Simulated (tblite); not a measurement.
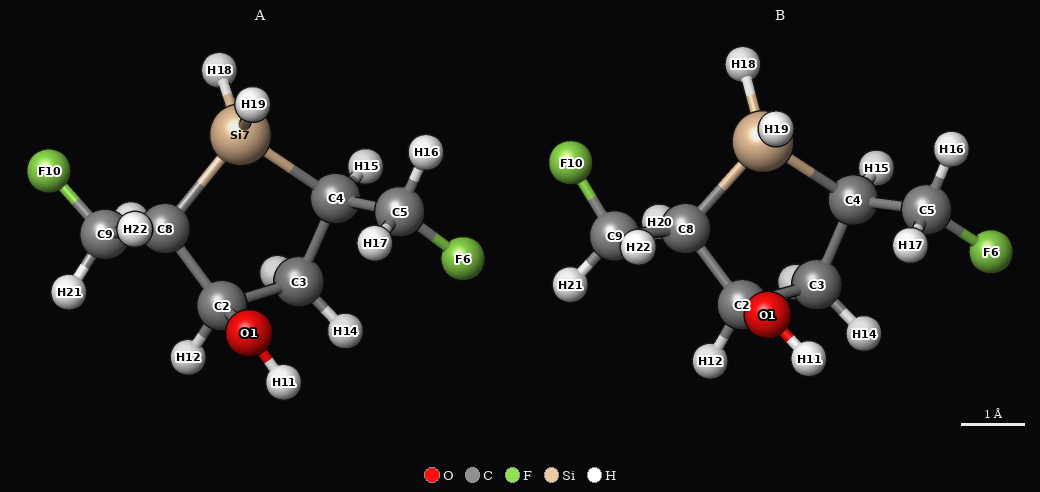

Two geometries of C₆H₁₂F₂OSi, drawn at one scale. One is the start of a relaxation, the other its converged end. A ball-and-stick model, seen at a tilt.

All numbers below come from tblite, GFN2-xTB geometry optimisation, gas phase. 

Which geometry has the lower energy?

Answer. Structure B is the relaxed one. An H atom moves most after the best rigid fit: 0.56 Å. Largest moves by element: H 0.56 Å, F 0.36 Å, O 0.34 Å, C 0.27 Å, Si 0.25 Å. Among the contacts that change: H–Si 1.494 → 1.460 Å, C–Si 1.938 → 1.909 Å, C–C 1.541 → 1.517 Å, C–F 1.363 → 1.382 Å. Bond angles that change, for instance: Si–C–H 104.9° → 111.0°, O–C–C 110.2° → 106.3°, C–C–Si 105.0° → 101.2°. Over 109 geometry steps the energy falls by 0.174 eV. The run took 6.8 s on 1 thread of Intel(R) Xeon(R) Processor @ 2.50GHz, on a shared host.
